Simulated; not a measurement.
## Run report: CH$_{7}$BGeS, molecular dynamics (part 1 of 5)

CH$_{7}$BGeS, computed with RKS PBE/def2-SVP.

It belongs to a series of runs on one base structure; here: dynamics from the highest image of the converged band. Figures and captions count atoms from 1; the log counts them from 0 in places.

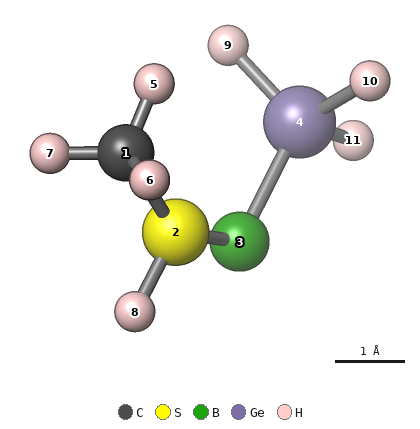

Fig. 1: The structure as given in the input (ball-and-stick view, seen at a tilt; atoms are numbered from 1 in the order of the input). Sticks mark near contacts. Bond lengths as drawn: B–Ge 2.07 Å, B–S 1.75 Å, C–H 1.10 to 1.11 Å, C–S 1.96 Å, Ge–H 1.55 to 1.56 Å and H–S 1.37 Å.

### Input
```yaml
crystal:
  periodic: [false, false, false]
  atoms:
    - { symbol: C, position_ang: [-0.362621, 1.710551, 1.227443] }
    - { symbol: S, position_ang: [0.245441, -0.156652, 1.191299] }
    - { symbol: B, position_ang: [0.538253, -1.605306, 0.257978] }
    - { symbol: Ge, position_ang: [0.213955, -1.463883, -1.782404] }
    - { symbol: H, position_ang: [-0.550265, 1.981737, 0.17288] }
    - { symbol: H, position_ang: [0.448743, 2.322409, 1.664609] }
    - { symbol: H, position_ang: [-1.290021, 1.75617, 1.828506] }
    - { symbol: H, position_ang: [0.434563, -0.287891, 2.539668] }
    - { symbol: H, position_ang: [-1.25504, -1.0812, -2.138915] }
    - { symbol: H, position_ang: [1.142161, -0.410981, -2.460967] }
    - { symbol: H, position_ang: [0.500232, -2.821954, -2.479596] }
basis:
  gaussian: { orbitals: def2-SVP }
hamiltonian:
  xc: pbe
md:
  timestep: 0.5
  n_steps: 200
  ensemble: nve
  temperature: 300.0
  initial_velocities: maxwell_boltzmann
  seed: 4223
```

Run on 2 threads of AMD EPYC (Zen 3), 24 GiB of memory available, shared host.

Launched with:
```bash
dft run input.yaml --threads 2 --pin off --max-ram 3072MiB --backend cpu --events-out ev --progress --plain --runs-dir out
```

### Log
```
Engine: dft, x86_64-unknown-linux-gnu
Functional definition: PBE
  parameter kappa = 0.804
  parameter beta = 0.06672455060314922
  exchange = pbe_x(kappa = kappa, mu = beta*pi^2/3)
  correlation = pbe_c(beta = beta)
1274 factors; their error is unknown
mean field evaluation 1: about -69142.7761 eV, gradient 5.2e1 eV
mean field evaluation 2: about -69131.8146 eV, gradient 7.4e1 eV
mean field evaluation 4: about -69149.3130 eV, gradient 9.8e0 eV
mean field evaluation 8: about -69149.6294 eV, gradient 1.6e-1 eV
mean field evaluation 16: about -69149.5637 eV, gradient 2.7e-4 eV
mean field -69149.56369443 eV, -2541.1995945127 hartree, gradient 1.0e-5 eV, S^2 0.000000; 0 other end points of the search recorded, 0 dependent functions left out
the calculation of the forces begins
reference -69149.56373699 eV, -2541.1995960766 hartree; 33, 33 occupied and 80, 80 virtual orbitals, 1274 factors
md step     0: t =     0.00 fs  T =   300.0 K  F+E_penalty+E_count = -69149.56369443 eV  E_kin = 0.349002 eV  conserved = -69149.21469244 eV  (28 SCF iters)
these checks for a lower state are left out or cut short: starts, cluster_reference, orbital_swaps, neighbouring_geometries, increment
1274 factors; their error is unknown
mean field -69149.55822483 eV, -2541.1993935086 hartree, gradient 1.5e-5 eV, S^2 0.000000; 0 other end points of the search recorded, 0 dependent functions left out
the calculation of the forces begins
reference -69149.55826741 eV, -2541.1993950734 hartree; 33, 33 occupied and 80, 80 virtual orbitals, 1274 factors
md step     1: t =     0.50 fs  T =   295.4 K  F+E_penalty+E_count = -69149.55822483 eV  E_kin = 0.343652 eV  conserved = -69149.21457277 eV  (30 SCF iters)
[... from here on the SCF iterations and repeated set-up lines of each step are left out, up to the last step ...]
md step     2: t =     1.00 fs  T =   282.9 K  F+E_penalty+E_count = -69149.54341421 eV  E_kin = 0.329073 eV  conserved = -69149.21434119 eV  (30 SCF iters)
md step     3: t =     1.50 fs  T =   265.4 K  F+E_penalty+E_count = -69149.52278984 eV  E_kin = 0.308720 eV  conserved = -69149.21407017 eV  (30 SCF iters)
md step     4: t =     2.00 fs  T =   246.5 K  F+E_penalty+E_count = -69149.50057121 eV  E_kin = 0.286747 eV  conserved = -69149.21382411 eV  (30 SCF iters)
md step     5: t =     2.50 fs  T =   229.5 K  F+E_penalty+E_count = -69149.48063896 eV  E_kin = 0.266990 eV  conserved = -69149.21364886 eV  (30 SCF iters)
md step     6: t =     3.00 fs  T =   216.8 K  F+E_penalty+E_count = -69149.46577905 eV  E_kin = 0.252207 eV  conserved = -69149.21357189 eV  (30 SCF iters)
md step     7: t =     3.50 fs  T =   209.4 K  F+E_penalty+E_count = -69149.45723448 eV  E_kin = 0.243635 eV  conserved = -69149.21359969 eV  (30 SCF iters)
md step     8: t =     4.00 fs  T =   207.0 K  F+E_penalty+E_count = -69149.45457156 eV  E_kin = 0.240848 eV  conserved = -69149.21372380 eV  (30 SCF iters)
md step     9: t =     4.50 fs  T =   208.0 K  F+E_penalty+E_count = -69149.45583486 eV  E_kin = 0.241918 eV  conserved = -69149.21391693 eV  (30 SCF iters)
md step    10: t =     5.00 fs  T =   209.6 K  F+E_penalty+E_count = -69149.45800826 eV  E_kin = 0.243876 eV  conserved = -69149.21413260 eV  (30 SCF iters)
md step    11: t =     5.50 fs  T =   209.3 K  F+E_penalty+E_count = -69149.45777537 eV  E_kin = 0.243467 eV  conserved = -69149.21430840 eV  (30 SCF iters)
md step    12: t =     6.00 fs  T =   204.7 K  F+E_penalty+E_count = -69149.45251293 eV  E_kin = 0.238135 eV  conserved = -69149.21437788 eV  (30 SCF iters)
md step    13: t =     6.50 fs  T =   195.1 K  F+E_penalty+E_count = -69149.44130796 eV  E_kin = 0.227013 eV  conserved = -69149.21429536 eV  (30 SCF iters)
md step    14: t =     7.00 fs  T =   181.8 K  F+E_penalty+E_count = -69149.42560653 eV  E_kin = 0.211535 eV  conserved = -69149.21407118 eV  (30 SCF iters)
md step    15: t =     7.50 fs  T =   167.8 K  F+E_penalty+E_count = -69149.40900788 eV  E_kin = 0.195222 eV  conserved = -69149.21378565 eV  (30 SCF iters)
md step    16: t =     8.00 fs  T =   156.8 K  F+E_penalty+E_count = -69149.39598640 eV  E_kin = 0.182419 eV  conserved = -69149.21356753 eV  (30 SCF iters)
md step    17: t =     8.50 fs  T =   151.6 K  F+E_penalty+E_count = -69149.38992425 eV  E_kin = 0.176398 eV  conserved = -69149.21352581 eV  (30 SCF iters)
md step    18: t =     9.00 fs  T =   152.8 K  F+E_penalty+E_count = -69149.39147259 eV  E_kin = 0.177792 eV  conserved = -69149.21368084 eV  (29 SCF iters)
md step    19: t =     9.50 fs  T =   158.4 K  F+E_penalty+E_count = -69149.39824924 eV  E_kin = 0.184299 eV  conserved = -69149.21394987 eV  (30 SCF iters)
md step    20: t =    10.00 fs  T =   164.9 K  F+E_penalty+E_count = -69149.40607052 eV  E_kin = 0.191867 eV  conserved = -69149.21420302 eV  (30 SCF iters)
md step    21: t =    10.50 fs  T =   169.0 K  F+E_penalty+E_count = -69149.41092243 eV  E_kin = 0.196586 eV  conserved = -69149.21433663 eV  (30 SCF iters)
md step    22: t =    11.00 fs  T =   168.7 K  F+E_penalty+E_count = -69149.41056760 eV  E_kin = 0.196251 eV  conserved = -69149.21431663 eV  (30 SCF iters)
md step    23: t =    11.50 fs  T =   164.1 K  F+E_penalty+E_count = -69149.40513133 eV  E_kin = 0.190958 eV  conserved = -69149.21417304 eV  (30 SCF iters)
md step    24: t =    12.00 fs  T =   157.1 K  F+E_penalty+E_count = -69149.39670233 eV  E_kin = 0.182734 eV  conserved = -69149.21396857 eV  (30 SCF iters)
md step    25: t =    12.50 fs  T =   150.1 K  F+E_penalty+E_count = -69149.38838580 eV  E_kin = 0.174616 eV  conserved = -69149.21376948 eV  (30 SCF iters)
md step    26: t =    13.00 fs  T =   145.8 K  F+E_penalty+E_count = -69149.38326760 eV  E_kin = 0.169641 eV  conserved = -69149.21362692 eV  (30 SCF iters)
md step    27: t =    13.50 fs  T =   146.1 K  F+E_penalty+E_count = -69149.38358830 eV  E_kin = 0.170017 eV  conserved = -69149.21357084 eV  (30 SCF iters)
md step    28: t =    14.00 fs  T =   151.8 K  F+E_penalty+E_count = -69149.39024281 eV  E_kin = 0.176632 eV  conserved = -69149.21361102 eV  (30 SCF iters)
md step    29: t =    14.50 fs  T =   162.3 K  F+E_penalty+E_count = -69149.40260588 eV  E_kin = 0.188866 eV  conserved = -69149.21374029 eV  (30 SCF iters)
md step    30: t =    15.00 fs  T =   176.0 K  F+E_penalty+E_count = -69149.41864220 eV  E_kin = 0.204705 eV  conserved = -69149.21393723 eV  (30 SCF iters)
md step    31: t =    15.50 fs  T =   190.1 K  F+E_penalty+E_count = -69149.43526358 eV  E_kin = 0.221098 eV  conserved = -69149.21416517 eV  (30 SCF iters)
md step    32: t =    16.00 fs  T =   201.6 K  F+E_penalty+E_count = -69149.44892653 eV  E_kin = 0.234553 eV  conserved = -69149.21437388 eV  (30 SCF iters)
md step    33: t =    16.50 fs  T =   208.0 K  F+E_penalty+E_count = -69149.45645024 eV  E_kin = 0.241947 eV  conserved = -69149.21450295 eV  (30 SCF iters)
md step    34: t =    17.00 fs  T =   207.6 K  F+E_penalty+E_count = -69149.45596822 eV  E_kin = 0.241472 eV  conserved = -69149.21449655 eV  (30 SCF iters)
md step    35: t =    17.50 fs  T =   200.7 K  F+E_penalty+E_count = -69149.44776332 eV  E_kin = 0.233431 eV  conserved = -69149.21433193 eV  (30 SCF iters)
md step    36: t =    18.00 fs  T =   189.6 K  F+E_penalty+E_count = -69149.43456000 eV  E_kin = 0.220512 eV  conserved = -69149.21404792 eV  (30 SCF iters)
md step    37: t =    18.50 fs  T =   178.0 K  F+E_penalty+E_count = -69149.42086323 eV  E_kin = 0.207113 eV  conserved = -69149.21375031 eV  (30 SCF iters)
md step    38: t =    19.00 fs  T =   170.0 K  F+E_penalty+E_count = -69149.41131653 eV  E_kin = 0.197747 eV  conserved = -69149.21356970 eV  (30 SCF iters)
md step    39: t =    19.50 fs  T =   167.7 K  F+E_penalty+E_count = -69149.40873012 eV  E_kin = 0.195145 eV  conserved = -69149.21358520 eV  (29 SCF iters)
md step    40: t =    20.00 fs  T =   171.1 K  F+E_penalty+E_count = -69149.41287979 eV  E_kin = 0.199103 eV  conserved = -69149.21377694 eV  (29 SCF iters)
md step    41: t =    20.50 fs  T =   177.7 K  F+E_penalty+E_count = -69149.42081337 eV  E_kin = 0.206775 eV  conserved = -69149.21403802 eV  (29 SCF iters)
md step    42: t =    21.00 fs  T =   184.1 K  F+E_penalty+E_count = -69149.42845407 eV  E_kin = 0.214209 eV  conserved = -69149.21424485 eV  (30 SCF iters)
md step    43: t =    21.50 fs  T =   187.5 K  F+E_penalty+E_count = -69149.43248861 eV  E_kin = 0.218167 eV  conserved = -69149.21432211 eV  (31 SCF iters)
md step    44: t =    22.00 fs  T =   186.8 K  F+E_penalty+E_count = -69149.43156068 eV  E_kin = 0.217296 eV  conserved = -69149.21426479 eV  (31 SCF iters)
md step    45: t =    22.50 fs  T =   182.5 K  F+E_penalty+E_count = -69149.42640786 eV  E_kin = 0.212289 eV  conserved = -69149.21411918 eV  (30 SCF iters)
md step    46: t =    23.00 fs  T =   176.4 K  F+E_penalty+E_count = -69149.41919215 eV  E_kin = 0.205243 eV  conserved = -69149.21394931 eV  (30 SCF iters)
md step    47: t =    23.50 fs  T =   170.8 K  F+E_penalty+E_count = -69149.41251951 eV  E_kin = 0.198711 eV  conserved = -69149.21380887 eV  (30 SCF iters)
md step    48: t =    24.00 fs  T =   167.5 K  F+E_penalty+E_count = -69149.40857444 eV  E_kin = 0.194841 eV  conserved = -69149.21373336 eV  (30 SCF iters)
md step    49: t =    24.50 fs  T =   167.5 K  F+E_penalty+E_count = -69149.40856323 eV  E_kin = 0.194831 eV  conserved = -69149.21373258 eV  (30 SCF iters)
md step    50: t =    25.00 fs  T =   170.8 K  F+E_penalty+E_count = -69149.41251556 eV  E_kin = 0.198714 eV  conserved = -69149.21380132 eV  (30 SCF iters)
md step    51: t =    25.50 fs  T =   176.6 K  F+E_penalty+E_count = -69149.41935442 eV  E_kin = 0.205431 eV  conserved = -69149.21392312 eV  (30 SCF iters)
md step    52: t =    26.00 fs  T =   183.2 K  F+E_penalty+E_count = -69149.42716035 eV  E_kin = 0.213088 eV  conserved = -69149.21407277 eV  (30 SCF iters)
md step    53: t =    26.50 fs  T =   188.6 K  F+E_penalty+E_count = -69149.43358674 eV  E_kin = 0.219370 eV  conserved = -69149.21421714 eV  (30 SCF iters)
md step    54: t =    27.00 fs  T =   190.9 K  F+E_penalty+E_count = -69149.43641392 eV  E_kin = 0.222100 eV  conserved = -69149.21431406 eV  (31 SCF iters)
md step    55: t =    27.50 fs  T =   189.0 K  F+E_penalty+E_count = -69149.43422044 eV  E_kin = 0.219900 eV  conserved = -69149.21432044 eV  (31 SCF iters)
md step    56: t =    28.00 fs  T =   182.9 K  F+E_penalty+E_count = -69149.42704055 eV  E_kin = 0.212831 eV  conserved = -69149.21420986 eV  (31 SCF iters)
md step    57: t =    28.50 fs  T =   174.3 K  F+E_penalty+E_count = -69149.41673456 eV  E_kin = 0.202739 eV  conserved = -69149.21399578 eV  (31 SCF iters)
md step    58: t =    29.00 fs  T =   165.9 K  F+E_penalty+E_count = -69149.40672852 eV  E_kin = 0.192984 eV  conserved = -69149.21374497 eV  (30 SCF iters)
md step    59: t =    29.50 fs  T =   161.1 K  F+E_penalty+E_count = -69149.40095110 eV  E_kin = 0.187390 eV  conserved = -69149.21356071 eV  (31 SCF iters)
md step    60: t =    30.00 fs  T =   162.2 K  F+E_penalty+E_count = -69149.40225363 eV  E_kin = 0.188722 eV  conserved = -69149.21353162 eV  (31 SCF iters)
md step    61: t =    30.50 fs  T =   169.7 K  F+E_penalty+E_count = -69149.41107876 eV  E_kin = 0.197401 eV  conserved = -69149.21367747 eV  (31 SCF iters)
md step    62: t =    31.00 fs  T =   181.6 K  F+E_penalty+E_count = -69149.42517010 eV  E_kin = 0.211236 eV  conserved = -69149.21393422 eV  (30 SCF iters)
md step    63: t =    31.50 fs  T =   194.6 K  F+E_penalty+E_count = -69149.44053043 eV  E_kin = 0.226337 eV  conserved = -69149.21419386 eV  (31 SCF iters)
md step    64: t =    32.00 fs  T =   205.2 K  F+E_penalty+E_count = -69149.45305949 eV  E_kin = 0.238696 eV  conserved = -69149.21436398 eV  (30 SCF iters)
md step    65: t =    32.50 fs  T =   211.1 K  F+E_penalty+E_count = -69149.45998536 eV  E_kin = 0.245579 eV  conserved = -69149.21440627 eV  (30 SCF iters)
md step    66: t =    33.00 fs  T =   211.6 K  F+E_penalty+E_count = -69149.46049744 eV  E_kin = 0.246160 eV  conserved = -69149.21433722 eV  (31 SCF iters)
md step    67: t =    33.50 fs  T =   207.5 K  F+E_penalty+E_count = -69149.45554235 eV  E_kin = 0.241339 eV  conserved = -69149.21420360 eV  (31 SCF iters)
md step    68: t =    34.00 fs  T =   200.4 K  F+E_penalty+E_count = -69149.44713103 eV  E_kin = 0.233077 eV  conserved = -69149.21405452 eV  (31 SCF iters)
md step    69: t =    34.50 fs  T =   192.2 K  F+E_penalty+E_count = -69149.43757510 eV  E_kin = 0.223650 eV  conserved = -69149.21392535 eV  (31 SCF iters)
md step    70: t =    35.00 fs  T =   184.9 K  F+E_penalty+E_count = -69149.42891468 eV  E_kin = 0.215080 eV  conserved = -69149.21383468 eV  (30 SCF iters)
md step    71: t =    35.50 fs  T =   179.5 K  F+E_penalty+E_count = -69149.42259782 eV  E_kin = 0.208808 eV  conserved = -69149.21378988 eV  (30 SCF iters)
md step    72: t =    36.00 fs  T =   176.7 K  F+E_penalty+E_count = -69149.41934231 eV  E_kin = 0.205548 eV  conserved = -69149.21379441 eV  (30 SCF iters)
md step    73: t =    36.50 fs  T =   176.4 K  F+E_penalty+E_count = -69149.41908946 eV  E_kin = 0.205244 eV  conserved = -69149.21384503 eV  (30 SCF iters)
md step    74: t =    37.00 fs  T =   178.0 K  F+E_penalty+E_count = -69149.42104580 eV  E_kin = 0.207112 eV  conserved = -69149.21393361 eV  (30 SCF iters)
md step    75: t =    37.50 fs  T =   180.3 K  F+E_penalty+E_count = -69149.42384573 eV  E_kin = 0.209807 eV  conserved = -69149.21403839 eV  (30 SCF iters)
md step    76: t =    38.00 fs  T =   182.1 K  F+E_penalty+E_count = -69149.42591380 eV  E_kin = 0.211790 eV  conserved = -69149.21412412 eV  (29 SCF iters)
md step    77: t =    38.50 fs  T =   182.1 K  F+E_penalty+E_count = -69149.42601262 eV  E_kin = 0.211860 eV  conserved = -69149.21415236 eV  (31 SCF iters)
md step    78: t =    39.00 fs  T =   180.3 K  F+E_penalty+E_count = -69149.42381766 eV  E_kin = 0.209717 eV  conserved = -69149.21410083 eV  (29 SCF iters)
md step    79: t =    39.50 fs  T =   177.3 K  F+E_penalty+E_count = -69149.42022107 eV  E_kin = 0.206236 eV  conserved = -69149.21398473 eV  (31 SCF iters)
md step    80: t =    40.00 fs  T =   174.7 K  F+E_penalty+E_count = -69149.41706155 eV  E_kin = 0.203201 eV  conserved = -69149.21386042 eV  (31 SCF iters)
md step    81: t =    40.50 fs  T =   174.0 K  F+E_penalty+E_count = -69149.41624012 eV  E_kin = 0.202436 eV  conserved = -69149.21380404 eV  (31 SCF iters)
md step    82: t =    41.00 fs  T =   176.0 K  F+E_penalty+E_count = -69149.41859892 eV  E_kin = 0.204739 eV  conserved = -69149.21385990 eV  (30 SCF iters)
md step    83: t =    41.50 fs  T =   179.9 K  F+E_penalty+E_count = -69149.42326127 eV  E_kin = 0.209251 eV  conserved = -69149.21401007 eV  (31 SCF iters)
md step    84: t =    42.00 fs  T =   183.7 K  F+E_penalty+E_count = -69149.42790861 eV  E_kin = 0.213727 eV  conserved = -69149.21418130 eV  (31 SCF iters)
md step    85: t =    42.50 fs  T =   185.3 K  F+E_penalty+E_count = -69149.42987848 eV  E_kin = 0.215588 eV  conserved = -69149.21429093 eV  (31 SCF iters)
md step    86: t =    43.00 fs  T =   183.2 K  F+E_penalty+E_count = -69149.42742137 eV  E_kin = 0.213129 eV  conserved = -69149.21429206 eV  (30 SCF iters)
md step    87: t =    43.50 fs  T =   177.3 K  F+E_penalty+E_count = -69149.42042772 eV  E_kin = 0.206235 eV  conserved = -69149.21419308 eV  (30 SCF iters)
md step    88: t =    44.00 fs  T =   168.7 K  F+E_penalty+E_count = -69149.41033451 eV  E_kin = 0.196293 eV  conserved = -69149.21404173 eV  (30 SCF iters)
md step    89: t =    44.50 fs  T =   159.5 K  F+E_penalty+E_count = -69149.39941756 eV  E_kin = 0.185522 eV  conserved = -69149.21389548 eV  (30 SCF iters)
md step    90: t =    45.00 fs  T =   151.4 K  F+E_penalty+E_count = -69149.38991715 eV  E_kin = 0.176122 eV  conserved = -69149.21379508 eV  (30 SCF iters)
md step    91: t =    45.50 fs  T =   145.8 K  F+E_penalty+E_count = -69149.38339711 eV  E_kin = 0.169643 eV  conserved = -69149.21375437 eV  (29 SCF iters)
md step    92: t =    46.00 fs  T =   143.3 K  F+E_penalty+E_count = -69149.38050036 eV  E_kin = 0.166733 eV  conserved = -69149.21376710 eV  (29 SCF iters)
md step    93: t =    46.50 fs  T =   143.7 K  F+E_penalty+E_count = -69149.38102283 eV  E_kin = 0.167204 eV  conserved = -69149.21381868 eV  (29 SCF iters)
md step    94: t =    47.00 fs  T =   146.3 K  F+E_penalty+E_count = -69149.38412977 eV  E_kin = 0.170234 eV  conserved = -69149.21389550 eV  (29 SCF iters)
md step    95: t =    47.50 fs  T =   150.1 K  F+E_penalty+E_count = -69149.38858005 eV  E_kin = 0.174595 eV  conserved = -69149.21398541 eV  (29 SCF iters)
md step    96: t =    48.00 fs  T =   153.8 K  F+E_penalty+E_count = -69149.39293919 eV  E_kin = 0.178866 eV  conserved = -69149.21407312 eV  (29 SCF iters)
md step    97: t =    48.50 fs  T =   156.2 K  F+E_penalty+E_count = -69149.39583755 eV  E_kin = 0.181699 eV  conserved = -69149.21413810 eV  (29 SCF iters)
md step    98: t =    49.00 fs  T =   156.6 K  F+E_penalty+E_count = -69149.39630793 eV  E_kin = 0.182153 eV  conserved = -69149.21415495 eV  (28 SCF iters)
md step    99: t =    49.50 fs  T =   154.8 K  F+E_penalty+E_count = -69149.39415555 eV  E_kin = 0.180047 eV  conserved = -69149.21410835 eV  (29 SCF iters)
md step   100: t =    50.00 fs  T =   151.4 K  F+E_penalty+E_count = -69149.39017273 eV  E_kin = 0.176167 eV  conserved = -69149.21400608 eV  (30 SCF iters)
md step   101: t =    50.50 fs  T =   147.9 K  F+E_penalty+E_count = -69149.38598823 eV  E_kin = 0.172101 eV  conserved = -69149.21388676 eV  (30 SCF iters)
md step   102: t =    51.00 fs  T =   145.8 K  F+E_penalty+E_count = -69149.38346057 eV  E_kin = 0.169654 eV  conserved = -69149.21380692 eV  (30 SCF iters)
md step   103: t =    51.50 fs  T =   146.1 K  F+E_penalty+E_count = -69149.38382207 eV  E_kin = 0.170012 eV  conserved = -69149.21380972 eV  (30 SCF iters)
md step   104: t =    52.00 fs  T =   148.8 K  F+E_penalty+E_count = -69149.38704490 eV  E_kin = 0.173150 eV  conserved = -69149.21389517 eV  (30 SCF iters)
md step   105: t =    52.50 fs  T =   152.9 K  F+E_penalty+E_count = -69149.39186611 eV  E_kin = 0.177854 eV  conserved = -69149.21401163 eV  (30 SCF iters)
md step   106: t =    53.00 fs  T =   156.8 K  F+E_penalty+E_count = -69149.39653858 eV  E_kin = 0.182447 eV  conserved = -69149.21409167 eV  (30 SCF iters)
md step   107: t =    53.50 fs  T =   159.7 K  F+E_penalty+E_count = -69149.39985378 eV  E_kin = 0.185764 eV  conserved = -69149.21408964 eV  (30 SCF iters)
md step   108: t =    54.00 fs  T =   161.5 K  F+E_penalty+E_count = -69149.40183055 eV  E_kin = 0.187821 eV  conserved = -69149.21400913 eV  (30 SCF iters)
md step   109: t =    54.50 fs  T =   163.1 K  F+E_penalty+E_count = -69149.40367044 eV  E_kin = 0.189773 eV  conserved = -69149.21389768 eV  (30 SCF iters)
md step   110: t =    55.00 fs  T =   166.1 K  F+E_penalty+E_count = -69149.40705255 eV  E_kin = 0.193237 eV  conserved = -69149.21381598 eV  (30 SCF iters)
md step   111: t =    55.50 fs  T =   171.4 K  F+E_penalty+E_count = -69149.41321969 eV  E_kin = 0.199417 eV  conserved = -69149.21380306 eV  (29 SCF iters)
```

The PBE/def2-SVP dynamics run behind this (11 atoms in its input) took 5 min of wall time on 2 threads of AMD EPYC 7B13 (Zen 3). The machine was shared with other jobs. The program was a development build.
